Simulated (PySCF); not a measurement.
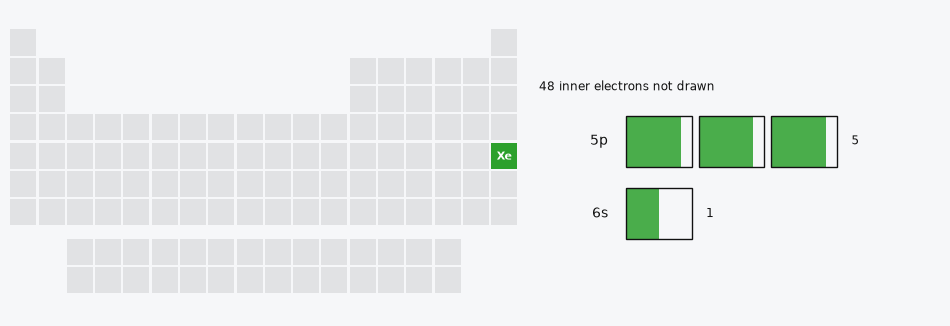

*Left, the place of xenon in the periodic table; right, the outer shells of the nominal configuration: a box for each of the 2l + 1 orbitals, shaded by the share of the shell that is filled, with the electron count at the right.*

**Atomic calculation, with input and output: Xe**

- system: Xe, configuration 1s2 2s2 2p6 3s2 3p6 3d10 4s2 4p6 4d10 5s2 5p5 6s1, multiplicity 3.
- method: unrestricted M06-2X, aug-cc-pVQZ-PP with ECP28, scalar-relativistic core potential (PySCF)

**Key numbers**

- outcome: converged
- total energy (valence electrons, under a core potential): −328.978145 hartree
- ⟨S²⟩: 2.006
- ⟨L²⟩: 2.05
- SCF iterations: 8
- hardware: 1 CPU thread, shared host
- CPU time: 3.9 s (integrals apart)

**Notes**

This is not the ground configuration of the species.

**Input file**
```python
from pyscf import gto, scf, dft, mp, cc
mol = gto.M(atom="Xe 0 0 0", charge=0, spin=2, symmetry="D2h",
            basis="aug-cc-pVQZ-PP",
            ecp="aug-cc-pVQZ-PP")
mf = dft.UKS(mol, xc="M062X")
mf.irrep_nelec = {'Ag': (5, 4), 'B1g': (1, 1), 'B2g': (1, 1), 'B3g': (1, 1), 'B1u': (2, 2), 'B2u': (2, 2), 'B3u': (2, 1)}
mf.kernel()
```

The script is an equivalent of what the driver set up; the driver started from orbitals of its own, so the log can be shorter than this script's would be, and it computed the properties (radii, ⟨L²⟩, response) afterwards. It held the occupations shell by shell, which the script's counts by irreducible representation don't always enforce.

**Output (extracts)**
```
damping factor = 0
level_shift factor = 0
DIIS = <class 'pyscf.scf.diis.CDIIS'>
diis_start_cycle = 1
diis_space = 10
diis_damp = 0
SCF conv_tol = 1e-09
SCF conv_tol_grad = None
number electrons alpha = 14  beta = 12
XC functionals = M062X
    Y. Zhao and D. G. Truhlar.,  Theor. Chem. Acc. 120, 215 (2008)
    Y. Zhao and D. G. Truhlar.,  Theor. Chem. Acc. 120, 215 (2008)
cycle= 1 E= -328.977800635744  delta_E= -0.0082  |g|= 0.0229  |ddm|= 0.619
cycle= 2 E= -328.978107174305  delta_E= -0.000307  |g|= 0.00547  |ddm|= 0.239
cycle= 3 E= -328.978138215689  delta_E= -3.1e-05  |g|= 0.00213  |ddm|= 0.097
cycle= 4 E= -328.97814339105  delta_E= -5.18e-06  |g|= 0.000614  |ddm|= 0.0458
cycle= 5 E= -328.978144460133  delta_E= -1.07e-06  |g|= 0.000202  |ddm|= 0.0223
cycle= 6 E= -328.978144716986  delta_E= -2.57e-07  |g|= 4.48e-05  |ddm|= 0.0144
cycle= 7 E= -328.978144728276  delta_E= -1.13e-08  |g|= 5.04e-06  |ddm|= 0.00324
cycle= 8 E= -328.978144728354  delta_E= -7.78e-11  |g|= 7.23e-07  |ddm|= 0.000226
converged SCF energy = -328.978144728354  <S^2> = 2.0058823  2S+1 = 3.003919
```

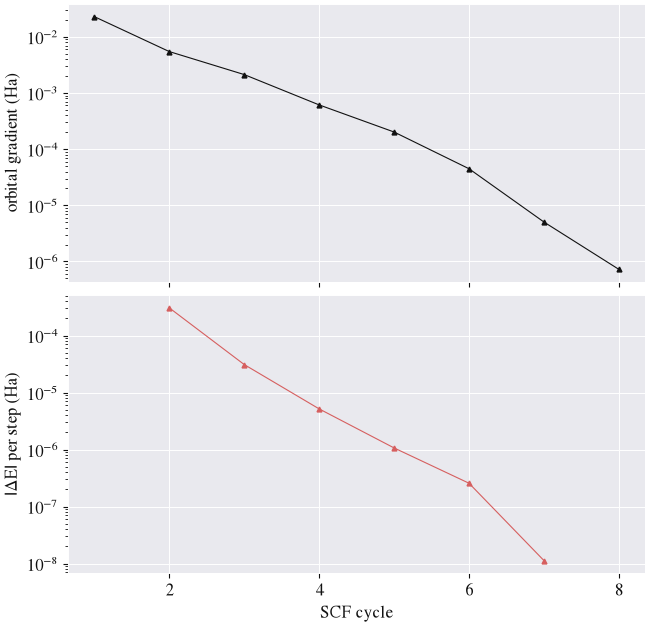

*Convergence: orbital gradient and change of the energy from step to step (the smallest changes aren't drawn) against the SCF cycle.*

The residual falls at every step. It goes from 0.023 to 7.2×10⁻⁷ in 8 steps.

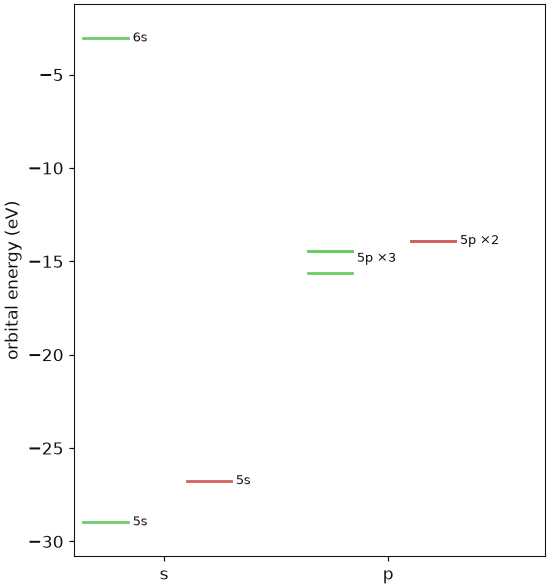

*Orbital energies of the mean field, from the top down to −29.0 eV, by angular momentum, α spin at the left of each column and β at the right; ×n counts the orbitals under one label. Empty levels that the record names by l alone aren't drawn.*

The highest filled orbital is 6s α at −3.04 eV, the lowest empty one p β at −8.60 eV.

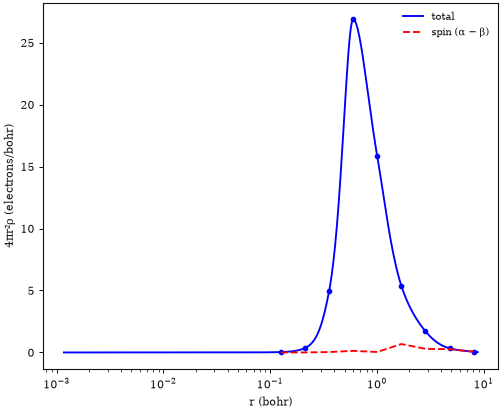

*Spherically averaged radial density 4πr²ρ of the mean field (valence electrons alone, under a core potential) and its spin part; markers are the stored points, which are sparse, and the line is a monotone interpolation between them.*

The largest stored value is 26.9 electrons/bohr at r = 0.60 bohr. Root-mean-square radii of the shells: 4s 0.769, 4p 0.823, 4d 0.937, 5s 1.95, 5p 2.36, 6s 5.60 bohr.
